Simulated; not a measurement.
# Simulated STM of Cr monolayer on Nb(110), started ferromagnetic

Wanted: filled- and empty-state images of Cr monolayer on Nb(110), started ferromagnetic.

Calculated with an electronic-structure code; plane-wave DFT, PBE, built-in PAW, in the first sound run; inputs show where later runs differ.

In doubt: warnings of the run leave room for a lower electronic state, so energies may not be the lowest and differences between runs may mislead.

## 1. The starting structure

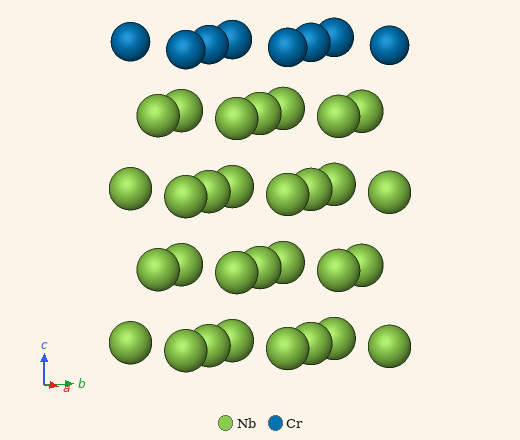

Start, viewed from the side, with the c axis up; niobium green, chromium blue. 1×2×1 cells are drawn. Some periodic images of atoms are drawn too.

The cell holds 10 atoms: 8 Nb and 2 Cr. Its edges and angles: a = 4.667 Å, b = 3.300 Å, c = 26.120 Å, α = 90.0°, β = 90.0°, γ = 90.0°. Vacuum lies along c.

## 2. Relaxing the slab

The structure is relaxed first, because levels and dipoles at a surface follow the positions of the outer atoms.

input.yaml reads:

```yaml
crystal:
  lattice:
    - [4.6669047558, 0.0, 0.0]
    - [0.0, 3.3, 0.0]
    - [0.0, 0.0, 26.1203839893]
  atoms:
    - { symbol: Nb, position: [0.0, 0.0, 0.3254163493] }
    - { symbol: Nb, position: [0.5, 0.5, 0.3254163493] }
    - { symbol: Nb, position: [0.0, 0.5, 0.4147508851] }
    - { symbol: Nb, position: [0.5, 0.0, 0.4147508851] }
    - { symbol: Nb, position: [0.0, 0.0, 0.5040854208] }
    - { symbol: Nb, position: [0.5, 0.5, 0.5040854208] }
    - { symbol: Nb, position: [0.0, 0.5, 0.5934199566] }
    - { symbol: Nb, position: [0.5, 0.0, 0.5934199566] }
    - { symbol: Cr, position: [0.0, 0.0, 0.6745836507], spin: 3.0 }
    - { symbol: Cr, position: [0.5, 0.5, 0.6745836507], spin: 3.0 }
magnetization:
  spin_polarized: true
kpoints:
  mp_grid: { grid: [6, 8, 1] }
hamiltonian:
  xc: pbe
scf:
  occupations: { method: fermi_dirac, width: 0.1 }
  convergence: { dr2_threshold: 1.0e-08 }
efield:
  axis: 3
  dipole_correction: true
  ramp_position: 0.97
  ramp_width: 0.06
relax:
  f_tol: 0.015
  max_steps: 90
  constraints: [{ sites: [0, 1, 2, 3] }]
output:
  write_potential: true
  write_density: true
  volumetric_format: npy
```

Launch:

```sh
$ dft run input.yaml --threads 4 --pin off --max-ram 6144MiB --backend cpu --events-out ev --progress --plain --runs-dir out
```

Numbers of over 12 decimals in the logs are rounded to 6 here.

Output:

```text
Engine: dft, x86_64-unknown-linux-gnu
Pseudopotentials: kind: paw
Pseudopotential: Nb, paw, valence charge 13, recommended cutoff 420 eV (normal), Nb.paw
Pseudopotential: Cr, paw, valence charge 14, recommended cutoff 420 eV (normal), Cr.paw
Functional definition: PBE
  parameter kappa = 0.804
  parameter beta = 0.066725
  exchange = pbe_x(kappa = kappa, mu = beta*pi^2/3)
  correlation = pbe_c(beta = beta)
Crystal: 10 atoms, lattice volume = 402.274 Å³
Basis set: ecut = 420 eV, 7915 PW (Γ), exchange–correlation on 64×48×360 points (8 copies of the dense FFT grid, shifted against one another)
Bands: 83, of which v1, the nominal top of the filled ones, is band 66 counted from 1 (65 counted from 0)
Symmetry: 8 space group operations
k-points: 20 of 48
Non-local potential: Nb, projectors of the file, l = 0: 3, l = 1: 2, l = 2: 2, l = 3: 1
Non-local potential: Cr, projectors of the file, l = 0: 3, l = 1: 2, l = 2: 3, l = 3: 1
PAW form: soft (Blöchl's): semilocal exchange-correlation on the pseudo side does not see the compensation charge
PAW one-centre angular grid: Nb, 590 points (default); XC on 64 Gauss nodes
PAW one-centre angular grid: Cr, 590 points (default); XC on 64 Gauss nodes
Initial density: superposition of atomic densities (neutral atoms: chi_scale 0, normalization atom)
Starting moments: Σ|m| = 6 μB on 2 of 10 sites
Initial wavefunctions: pseudopotential atomic-orbital guess
Functional: x = pbe(κ = 0.804, μ = 0.219515), c = pbe(β = 0.066725)
SCF iter   1: F=—  HF=-43175.324609 eV  |F-HF|=—  |Δ(HF+E_count)|=         —  Δρ=4.31e-2 (↑4.31e-2 ↓3.50e-2)  dr2=1.48e2  dr2_m=1.67e-1  M=5.245 μB ∫|m|=6.087 μB  β_m=1.00  ethr=3.10e-3  p=-0.000 e·Å  D=-2.67e-7 V/Å  ΔV_dip=0.00 eV  dr2_dipole=3.20e0  V_vac-E_F(+/−)=6.82/6.82 eV  ⟨swp⟩=9.4  Hψ=16467  notcnv=0
Mixer restart at iter 1: flushing history
efield: sawtooth ramp at fractional position 0.9700 (set: `efield.ramp_position`, or a place that a band, a saddle search or an elastic batch's reference lends), width 0.0600; the density the first Hamiltonian is built on has a dipole p = -0.000 e·Å; the dipole correction subtracts the counter field D = -2.67e-7 V/Å, which shifts the + side's vacuum level by +0.00 eV against the − side's; the planar-averaged density in the ramp window peaks in size at 4.1e-6 e/Å³
preconditioner: auto → LDOS  [metal: Δε(μ)=0.007 eV  Ē_g=3.989 eV  σ=0.100 eV  W_gap=0.02  n_scr=70 (ndim 8)  ℏωp=13.4 eV  f_vac=0.497  D(μ)=12.23/eV (n_scr^D=82)]
spin=Collinear: LDOS preconditioning applied to the charge; magnetization (m = ρ↑ − ρ↓) channel mixes plain (no charge-response kernel on spin).
SCF iter   2: F=—  HF=-43170.329048 eV  |F-HF|=—  |Δ(HF+E_count)|=    5.00e0  Δρ=2.57e-2 (↑1.99e-2 ↓2.57e-2)  dr2=5.40e1  dr2_m=8.81e-2  M=5.342 μB ∫|m|=6.527 μB  β_m=0.47  ethr=3.10e-3  p=-0.029 e·Å  D=-1.31e-2 V/Å  ΔV_dip=0.34 eV  dr2_dipole=1.63e-2  V_vac-E_F(+/−)=6.04/5.69 eV  ⟨swp⟩=3.6  Hψ=7112  notcnv=0  defer=26
density mixer auto → msr1: a metal under ldos (density of states about μ 2.33 of a free-electron gas's, 70 screened modes)
SCF iter   3: F=—  HF=-43168.092804 eV  |F-HF|=—  |Δ(HF+E_count)|=    2.24e0  Δρ=1.10e-2 (↑9.04e-3 ↓1.10e-2)  dr2=1.34e0  dr2_m=2.41e-1  M=5.373 μB ∫|m|=6.970 μB  β_m=0.62  ethr=3.10e-3  p=0.005 e·Å  D=2.38e-3 V/Å  ΔV_dip=-0.06 eV  dr2_dipole=7.26e-1  V_vac-E_F(+/−)=4.23/4.30 eV  ⟨swp⟩=5.7  Hψ=9698  notcnv=0  defer=18
SCF iter   4: F=—  HF=-43168.296191 eV  |F-HF|=—  |Δ(HF+E_count)|=   2.03e-1  Δρ=5.63e-3 (↑5.63e-3 ↓3.55e-3)  dr2=1.41e-1  dr2_m=6.02e-2  M=5.514 μB ∫|m|=7.045 μB  β_m=0.65  ethr=1.02e-3  p=0.075 e·Å  D=3.36e-2 V/Å  ΔV_dip=-0.88 eV  dr2_dipole=1.66e-5  V_vac-E_F(+/−)=3.80/4.68 eV  ⟨swp⟩=3.8  Hψ=4902  notcnv=0  defer=13
SCF iter   5: F=—  HF=-43168.374587 eV  |F-HF|=—  |Δ(HF+E_count)|=         —  Δρ=7.15e-3 (↑7.15e-3 ↓5.33e-3)  dr2=5.18e-2  dr2_m=1.41e-1  M=6.032 μB ∫|m|=7.552 μB  β_m=0.65  ethr=1.07e-4  p=0.085 e·Å  D=3.82e-2 V/Å  ΔV_dip=-1.00 eV  dr2_dipole=2.32e-2  V_vac-E_F(+/−)=3.64/4.64 eV  ⟨swp⟩=2.8  Hψ=5463  notcnv=0  defer=5
SCF iter   6: F=—  HF=-43168.359678 eV  |F-HF|=—  |Δ(HF+E_count)|=   1.49e-2  Δρ=3.38e-3 (↑3.38e-3 ↓2.57e-3)  dr2=1.50e-2  dr2_m=3.17e-2  M=6.077 μB ∫|m|=7.618 μB  β_m=0.83  ethr=3.92e-5  p=0.083 e·Å  D=3.71e-2 V/Å  ΔV_dip=-0.97 eV  dr2_dipole=5.34e-3  V_vac-E_F(+/−)=3.64/4.61 eV  ⟨swp⟩=1.8  Hψ=3803  notcnv=0  defer=4
SCF iter   7: F=—  HF=-43168.356580 eV  |F-HF|=—  |Δ(HF+E_count)|=   3.10e-3  Δρ=2.78e-4 (↑2.78e-4 ↓1.86e-4)  dr2=1.27e-3  dr2_m=8.40e-5  M=6.104 μB ∫|m|=7.679 μB  β_m=0.71  ethr=1.13e-5  p=0.081 e·Å  D=3.66e-2 V/Å  ΔV_dip=-0.96 eV  dr2_dipole=2.97e-5  V_vac-E_F(+/−)=3.60/4.55 eV  ⟨swp⟩=2.6  Hψ=5703  notcnv=0  defer=4
SCF iter   8: F=—  HF=-43168.356375 eV  |F-HF|=—  |Δ(HF+E_count)|=   2.05e-4  Δρ=7.86e-5 (↑7.86e-5 ↓6.94e-5)  dr2=8.26e-5  dr2_m=9.42e-6  M=6.111 μB ∫|m|=7.689 μB  β_m=0.73  ethr=9.64e-7  p=0.081 e·Å  D=3.65e-2 V/Å  ΔV_dip=-0.95 eV  dr2_dipole=3.30e-6  V_vac-E_F(+/−)=3.60/4.55 eV  ⟨swp⟩=3.2  Hψ=6618  notcnv=0  defer=4
SCF iter   9: F=—  HF=-43168.356415 eV  |F-HF|=—  |Δ(HF+E_count)|=   4.01e-5  Δρ=3.35e-5 (↑3.35e-5 ↓3.19e-5)  dr2=1.91e-5  dr2_m=2.80e-6  M=6.111 μB ∫|m|=7.694 μB  β_m=0.79  ethr=6.25e-8  p=0.081 e·Å  D=3.64e-2 V/Å  ΔV_dip=-0.95 eV  dr2_dipole=9.80e-6  V_vac-E_F(+/−)=3.59/4.55 eV  ⟨swp⟩=2.6  Hψ=5170  notcnv=0  defer=4
SCF iter  10: F=—  HF=-43168.356422 eV  |F-HF|=—  |Δ(HF+E_count)|=   6.65e-6  Δρ=1.27e-5 (↑1.27e-5 ↓1.18e-5)  dr2=2.92e-6  dr2_m=3.78e-7  M=6.111 μB ∫|m|=7.697 μB  β_m=0.80  ethr=1.45e-8  p=0.081 e·Å  D=3.65e-2 V/Å  ΔV_dip=-0.95 eV  dr2_dipole=4.25e-7  V_vac-E_F(+/−)=3.59/4.54 eV  ⟨swp⟩=2.1  Hψ=4584  notcnv=0  defer=4
SCF iter  11: F=—  HF=-43168.356423 eV  |F-HF|=—  |Δ(HF+E_count)|=   1.20e-6  Δρ=5.06e-6 (↑5.06e-6 ↓4.53e-6)  dr2=7.81e-7  dr2_m=4.13e-8  M=6.111 μB ∫|m|=7.698 μB  β_m=0.77  ethr=2.21e-9  p=0.081 e·Å  D=3.65e-2 V/Å  ΔV_dip=-0.95 eV  dr2_dipole=1.25e-7  V_vac-E_F(+/−)=3.59/4.54 eV  ⟨swp⟩=3.2  Hψ=6557  notcnv=0  defer=4
SCF iter  12: F=—  HF=-43168.356423 eV  |F-HF|=—  |Δ(HF+E_count)|=   2.59e-7  Δρ=7.36e-6 (↑7.36e-6 ↓3.39e-6)  dr2=1.07e-7  dr2_m=9.82e-8  M=6.111 μB ∫|m|=7.698 μB  β_m=0.72  ethr=5.92e-10  p=0.081 e·Å  D=3.65e-2 V/Å  ΔV_dip=-0.95 eV  dr2_dipole=8.79e-9  V_vac-E_F(+/−)=3.59/4.54 eV  ⟨swp⟩=2.1  Hψ=4661  notcnv=0  defer=4
[...]
Mixer restart at iter 4: flushing history
SCF iter   5: F=—  HF=-43168.401203 eV  |F-HF|=—  |Δ(HF+E_count)|=   1.91e-4  Δρ=1.57e-4 (↑1.11e-4 ↓1.57e-4)  dr2=2.02e-4  dr2_m=5.67e-5  M=5.425 μB ∫|m|=7.053 μB  β_m=0.80  ethr=1.12e-6  p=0.080 e·Å  D=3.61e-2 V/Å  ΔV_dip=-0.94 eV  dr2_dipole=1.67e-5  V_vac-E_F(+/−)=3.59/4.54 eV  ⟨swp⟩=2.1  Hψ=4599  notcnv=0  defer=7
SCF iter   6: F=—  HF=-43168.401236 eV  |F-HF|=—  |Δ(HF+E_count)|=   3.23e-5  Δρ=1.51e-4 (↑1.51e-4 ↓6.92e-5)  dr2=5.25e-5  dr2_m=4.17e-5  M=5.433 μB ∫|m|=7.061 μB  β_m=0.66  ethr=1.53e-7  p=0.080 e·Å  D=3.62e-2 V/Å  ΔV_dip=-0.94 eV  dr2_dipole=3.11e-6  V_vac-E_F(+/−)=3.59/4.54 eV  ⟨swp⟩=2.0  Hψ=4705  notcnv=0  defer=7
SCF iter   7: F=—  HF=-43168.401221 eV  |F-HF|=—  |Δ(HF+E_count)|=   1.45e-5  Δρ=1.78e-5 (↑1.78e-5 ↓1.36e-5)  dr2=2.58e-6  dr2_m=7.83e-7  M=5.431 μB ∫|m|=7.060 μB  β_m=0.79  ethr=3.98e-8  p=0.081 e·Å  D=3.63e-2 V/Å  ΔV_dip=-0.95 eV  dr2_dipole=3.12e-7  V_vac-E_F(+/−)=3.59/4.54 eV  ⟨swp⟩=2.7  Hψ=5945  notcnv=0  defer=7
SCF iter   8: F=—  HF=-43168.401222 eV  |F-HF|=—  |Δ(HF+E_count)|=   7.50e-7  Δρ=2.47e-5 (↑2.47e-5 ↓1.14e-5)  dr2=1.25e-6  dr2_m=1.13e-6  M=5.432 μB ∫|m|=7.062 μB  β_m=0.89  ethr=1.95e-9  p=0.081 e·Å  D=3.63e-2 V/Å  ΔV_dip=-0.95 eV  dr2_dipole=1.79e-7  V_vac-E_F(+/−)=3.59/4.54 eV  ⟨swp⟩=2.8  Hψ=5152  notcnv=0  defer=7
SCF iter   9: F=—  HF=-43168.401222 eV  |F-HF|=—  |Δ(HF+E_count)|=   1.90e-7  Δρ=4.49e-6 (↑4.49e-6 ↓2.96e-6)  dr2=1.33e-7  dr2_m=4.19e-8  M=5.432 μB ∫|m|=7.062 μB  β_m=0.74  ethr=9.50e-10  p=0.081 e·Å  D=3.63e-2 V/Å  ΔV_dip=-0.95 eV  dr2_dipole=3.61e-8  V_vac-E_F(+/−)=3.59/4.54 eV  ⟨swp⟩=2.1  Hψ=5993  notcnv=0  defer=7
SCF iter  10: F=—  HF=-43168.401222 eV  |F-HF|=—  |Δ(HF+E_count)|=   1.55e-8  Δρ=1.68e-6 (↑1.68e-6 ↓1.15e-6)  dr2=2.13e-8  dr2_m=6.35e-9  M=5.433 μB ∫|m|=7.062 μB  β_m=0.86  ethr=1.01e-10  p=0.081 e·Å  D=3.63e-2 V/Å  ΔV_dip=-0.95 eV  dr2_dipole=1.22e-8  V_vac-E_F(+/−)=3.59/4.54 eV  ⟨swp⟩=2.8  Hψ=5705  notcnv=0  defer=7
SCF iter  11: F=-43168.401222 eV  HF=-43168.401222 eV  |F-HF|=2.69e-10  |Δ(HF+E_count)|=   1.44e-8  Δρ=3.68e-7 (↑3.68e-7 ↓3.48e-7)  dr2=1.33e-9  dr2_m=3.11e-10  M=5.433 μB ∫|m|=7.062 μB  ethr=7.58e-12  p=0.081 e·Å  D=3.63e-2 V/Å  ΔV_dip=-0.95 eV  dr2_dipole=1.22e-13  V_vac-E_F(+/−)=3.59/4.54 eV  ⟨swp⟩=7.3  Hψ=20849  notcnv=0
SCF 3 converged in 11 iterations: F = -43168.401222 eV  dr2 = 1.33e-9
relax step   3: F+E_penalty+E_count = -43168.40122186 eV  Δ(F+E_penalty+E_count) = -6.034e-3 eV  max|allowed force component| = 7.197e-3 eV/Å  Δτ_max = 0.0632 Å  (11 SCF iters, accepted)
NSCF: frozen V_eff on 20 k-points
the search or the solves at the SCF's close seem to have found levels that the self-consistency loop had missed (the run counts 2). By its estimate they hold under 1e-12 electrons; where the run keeps them, the occupations were computed again with them
WARN: The output density's exchange-correlation potential varies sharply where the density is thin. Do not read a vacuum level from v_tot or v_xc, or from such a field of the output density. On a cell that repeats whose density bears no net charge and no dipole along the vacuum's axis use v_es (v_loc + v_h of the components); under efield.dipole_correction with no amplitude use v_es + v_field, which holds any externa [...]
WARN: an SCF from antiferromagnetic starting moments (0.00, 0.00, 0.00, 0.00, 0.00, 0.00, 0.00, 0.00, -3.00, 3.00 Bohr magnetons, atom by atom) was not made, by what the run has read of turns of its moments that order reads lower: the deck asks for what bars it, or types moments that do (magnetization.spin_polarized, in the input reference, names some of the keys), or the run goes by scf.lower_state_search: light, the default, which as a rule tries one only behind a close that has lost an order of both signs, or on which an open d or half-filled 4f shell of a PAW file has lost a moment that was set nearer to Hund's than to what is left; [rest of the remark cut]
SCF converged after 11 iterations
Magnetization: 5.4325 μB (68.7163 up, 63.2837 down)
Absolute magnetization: 7.0640 μB (∫|ρ↑−ρ↓|, with the PAW one-centre terms)
Spin contamination: 1.0488 ħ² per cell (⟨S²⟩ above its minimum at these occupations)
Per-site moments (μB) at R_I (Å): [(-0.00314682, 1.178877), (-0.00314682, 1.178877), (-0.011172, 1.178877), (-0.011172, 1.178877), (0.018273, 1.178877), (0.018273, 1.178877), (-0.254519, 1.070510), (-0.254519, 1.070510), (2.631933, 1.070510), (2.631933, 1.070510)]
Free energy (F): -43168.401222 eV
Harris-Foulkes:  -43168.401222 eV  (|F-HF|=2.69e-10)
Internal energy: -43167.936851 eV  (E = F + TS)
E sigma→0 (E₀):  -43168.169037 eV
Entropy (-TS):   -0.464371 eV (-46.437 meV/atom)
Fermi energy:    5.308322 eV
Dipole field:    D = 0.036285 V/Å  (p = 0.080666 e·Å, saw-weighted, corrected)
Work function:   Φ+ = 3.5918 eV   Φ− = 4.5396 eV
Levels:          The Fermi level and band energies are counted from a zero that moves with the ramp; work functions are not
--- Per-component energies (eV) ---
  E_band       = -2517.039964
  E_kinetic    = 3836.274390
  E_local      = -151914.731192  (includes V_loc(G=0)·N_el)
  E_nonlocal   = 1128.122240
  E_hartree    = 73917.403330
  E_xc         = -1676.354190
  E_vxc        = -2049.890999  (∫ρ·V_xc dr)
  E_paw        = -26984.546209  (= ΣΔE_a)
  E_vpaw       = -1351.020999  (= ΣTr[D̂ρ^β])
  E_aug_tail   = 0.000786  (compensation charges beyond the density's cutoff)
  E_efield     = 0.001464  (sawtooth field / dipole correction)
  E_vefield    = -0.593077  (∫n·V_field dr)
  E_ewald      = 58525.892530
  E_smearing   = -0.464371  (= −TS)
  E_closure    = 0.000000  (closes the sum)
  Σ components = -43168.401222   (vs F -43168.401222, Δ=0.00e0)
--- Forces (eV/Å), atoms counted from 1 ---
  atom   1  Nb    -0.00000000     0.00000000     0.31431796
  atom   2  Nb    -0.00000000     0.00000000     0.31431796
  atom   3  Nb     0.00000000     0.00000000    -0.33475278
  atom   4  Nb     0.00000000     0.00000000    -0.33475278
  atom   5  Nb    -0.00000000     0.00000000     0.00719715
  atom   6  Nb    -0.00000000     0.00000000     0.00719715
  atom   7  Nb    -0.00000000    -0.00000000     0.00619943
  atom   8  Nb    -0.00000000    -0.00000000     0.00619943
  atom   9  Cr    -0.00000000    -0.00000000     0.00703935
  atom  10  Cr    -0.00000000    -0.00000000     0.00703935
  max |Σ_I F_I| component: 2.24e-6 eV/Å
--- Band table (eV; the first three rows and the last of 40) ---
  k-point 0 ↑: bands = [... 62 lower, 4.8677, 4.9043, 4.9900, 5.1980, 5.3840, 5.4484, 5.6619, 5.8025, ... 13 higher]
  k-point 1 ↑: bands = [... 62 lower, 4.6810, 4.7527, 4.9343, 5.0312, 5.2427, 5.3726, 5.4086, 5.4171, ... 13 higher]
  k-point 2 ↑: bands = [... 62 lower, 4.3770, 4.5355, 4.5879, 4.9032, 4.9978, 5.0451, 5.1349, 5.3483, ... 13 higher]
  k-point 19 ↓: bands = [... 62 lower, 5.8290, 5.8290, 6.1767, 6.1767, 6.3188, 6.3188, 7.3434, 7.3434, ... 13 higher]
--- Relaxed structure (3 steps of the walk, 3 accepted, 0 SCFs on fresh bases) ---
  F+E_penalty+E_count = -43168.40122186 eV   max|allowed force component| = 7.197e-3 eV/Å
  atoms:
    - { symbol: Nb, position: [0.0, 0.0, 0.325416] }
    - { symbol: Nb, position: [0.5, 0.500000, 0.325416] }
    - { symbol: Nb, position: [0.0, 0.500000, 0.414751] }
    - { symbol: Nb, position: [0.5, 0.0, 0.414751] }
    - { symbol: Nb, position: [-1.5873004013027606e-19, 0, 0.504596] }
    - { symbol: Nb, position: [0.5, 0.500000, 0.504596] }
    - { symbol: Nb, position: [-4.2033601241894945e-19, 0.500000, 0.594773] }
    - { symbol: Nb, position: [0.5, 0, 0.594773] }
    - { symbol: Cr, position: [9.703813886690023e-19, 0, 0.671460] }
    - { symbol: Cr, position: [0.5, 0.500000, 0.671460] }
```

Elapsed: 1.7 min, on 4 threads of Intel Xeon Platinum 8375C at 2.90GHz (Ice Lake), shared host; peak memory 1.7 GiB.

The steps of the relaxation:

```
step  energy less that of the first step (eV)  largest force component (eV/Å)
   1                                   0.0000                          0.4189
   2                                  -0.0388                          0.0804
   3                                  -0.0448                          0.0072
```

The run keeps the 8 symmetry operations that it works with, so distortions that break them were not tested.

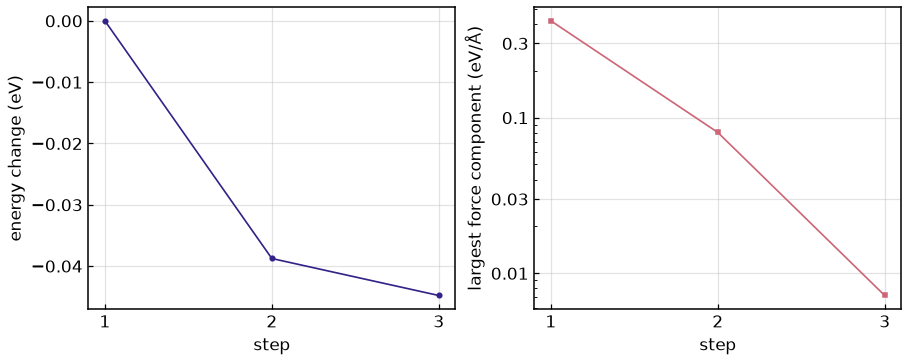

Energy and largest force along the relaxation.

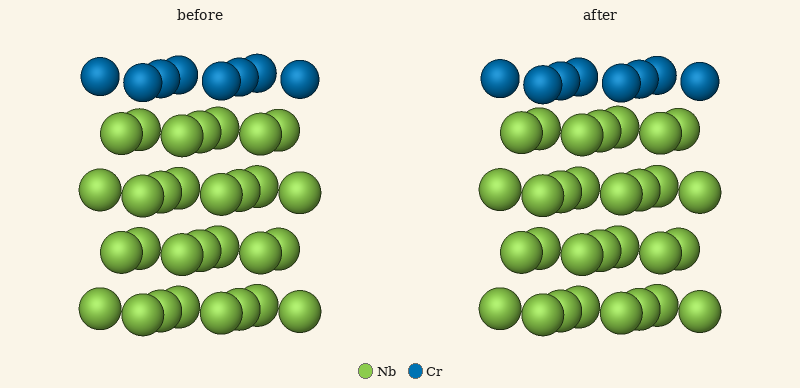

Before and after, at one scale.

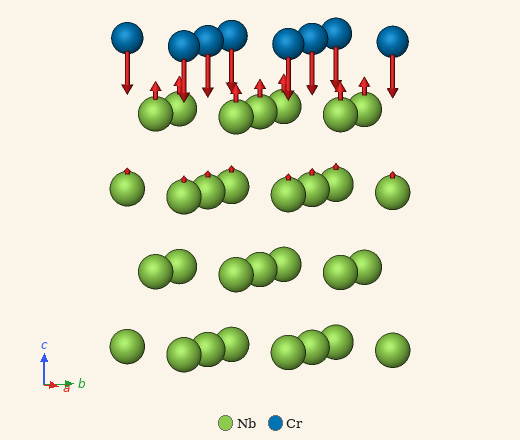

Displacements in the relaxation, exaggerated; the longest in the cell stands for 0.08 Å. 1×2×1 cells are drawn. Some periodic images of atoms are drawn too.

The atoms that moved most (Å):

```csv
atom,dx,dy,dz,length
Cr10,0.000,0.000,-0.082,0.082
Cr9,0.000,0.000,-0.082,0.082
Nb7,0.000,0.000,0.035,0.035
Nb8,0.000,0.000,0.035,0.035
Nb5,0.000,0.000,0.013,0.013
Nb6,0.000,0.000,0.013,0.013
```

This step gave:

```
energy at zero smearing        : -43168.1690 eV
total moment                   : 5.433 μB
work function, upper face      : 3.592 eV
work function, lower face      : 4.540 eV
dipole along the normal        : 0.08067 e·Å
step between the vacuum levels : -0.9478 eV
```

Site moment by atom:

```
atom  site moment (μB)
 Nb1              0.00
 Nb2              0.00
 Nb3             -0.01
 Nb4             -0.01
 Nb5              0.02
 Nb6              0.02
 Nb7             -0.25
 Nb8             -0.25
 Cr9              2.63
Cr10              2.63
```

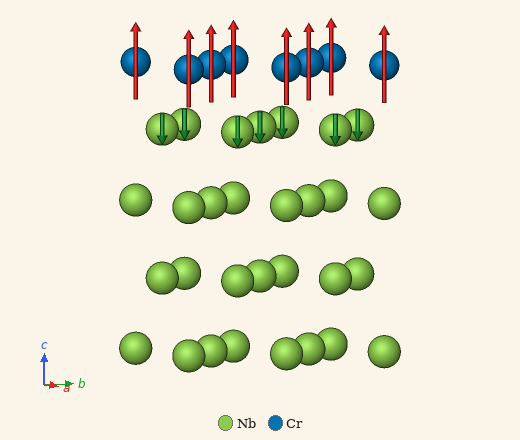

Site moment as arrows, the longest 2.63 μB. Up and down stand for the sign. Arrows give size and sign along the axis of quantisation, drawn up and down the page. Each arrow also spans its atom, so small moments look longer than they are. The two directions have two colours. 1×2×1 cells are drawn. Some periodic images of atoms are drawn too.

The relaxation took 3 steps and lowered the energy by 0.045 eV; the largest force on the free atoms ends at 0.0072 eV/Å.

The work function of the upper face is 3.59 eV.

(Continued in part 2 of 3.)

[Logs are printed without paths, hosts, clocks, repeated set-up lines and the standing remarks that a program may print on its own settings, such as how far it seeks lower states.]

[Hosts, paths, dates, database ids (printed as entryN), source tags and the programs' standing remarks are cut or masked in the printed files.]
